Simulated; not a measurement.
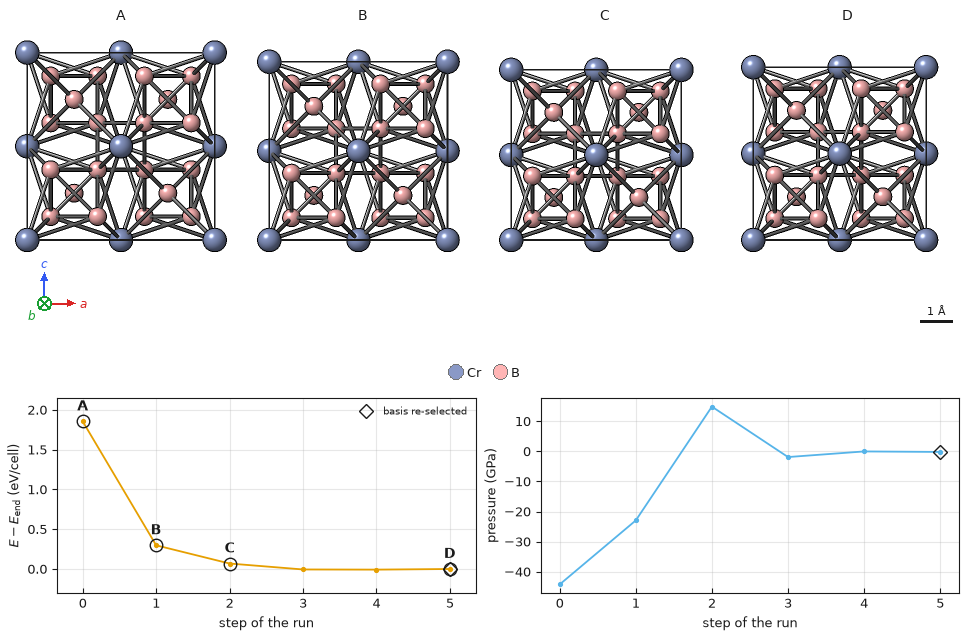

Frames of a relaxation of solid CrB₅ (a generated structure, set up in F-43m) (coarse preliminary run), marked on the history of the run. The picture is a ball-and-stick view of the conventional cell (4 times the calculation's cell), seen along the b axis. Lengths and directions refer to the drawn axes.

Level of theory: DFT PBE, scalar-relativistic, plane waves, PAW.

Input
```yaml
crystal:
  lattice:
    - [0.0, 2.93241665, 2.93241665]
    - [2.93241665, 0.0, 2.93241665]
    - [2.93241665, 2.93241665, 0.0]
  atoms:
    - { symbol: Cr, position: [0.0, 0.0, 0.0], spin: 3.0 }
    - { symbol: B, position: [0.25, 0.25, 0.25] }
    - { symbol: B, position: [0.125, 0.625, 0.625] }
    - { symbol: B, position: [0.625, 0.625, 0.625] }
    - { symbol: B, position: [0.625, 0.125, 0.625] }
    - { symbol: B, position: [0.625, 0.625, 0.125] }
basis:
  ecutwfc: 420
kpoints:
  mp_grid: { grid: [6, 6, 6] }
hamiltonian:
  xc: pbe
scf:
  occupations: { method: gaussian, width: 0.1 }
  lower_state_search: "off"
output:
  forces: true
  stress: true
  eigenvalues: true
  populations: true
magnetization:
  spin_polarized: true
relax:
  adjacent_minimum: "off"
  f_tol: 0.04
  max_steps: 70
  cell: { stress_tol: 0.4 }
```

Launched with:
```bash
dft run input.yaml --threads 1 --pin off --max-ram 2560MiB --backend cpu --events-out ev --progress --plain --runs-dir out
```

Question: What happens along the run?

Answer: No atom moves by more than 0.005 Å relative to the cell. Cell: a = b = c 5.865 → 5.407 Å (−7.8 %). Volume −21.6 %. Some distances before and after: Cr1–B2 2.540 → 2.341 Å, Cr1–B3 2.431 → 2.242 Å, B3–B4 2.074 → 1.906 Å. The space group stays F-43m (No. 216). The energy falls by 1.855 eV per cell of the calculation in 4 accepted moves (5 points after the start). The largest force component goes from 0.012 to 0.00018 eV/Å. Pressure: −44.21 GPa at the start and −0.18 GPa at the end. At 1 point the geometry stayed and the basis and grid were re-selected for the new cell (energy shift of 7.9 meV per cell of the calculation at most each time). The program noted that the starting moments weren't kept. The run took 29 s on 1 thread of Arm Neoverse V1, with other jobs on the host, peak memory 0.33 GiB. From step 0 to 1: volume −14.0 %, energy −1.557 eV per cell of the calculation. From step 1 to 2: volume −13.0 %, energy −0.229 eV per cell of the calculation. From step 2 to 5: volume +4.7 %, energy −68.8 meV per cell of the calculation.

```
step  E − E(0), meV/atom  largest force component, eV/Å  pressure, GPa  volume, Å³/atom                      note
   0                0.00                         0.0120         -44.21            8.405                          
   1             -259.54                         0.0052         -22.93            7.232                          
   2             -297.68                         0.0010          14.87            6.289                          
   3             -310.13                         0.0029          -1.88            6.629                          
   4             -310.45                         0.0004          -0.01            6.586                          
   5             -309.14                         0.0002          -0.18            6.586  same geometry, new basis
```
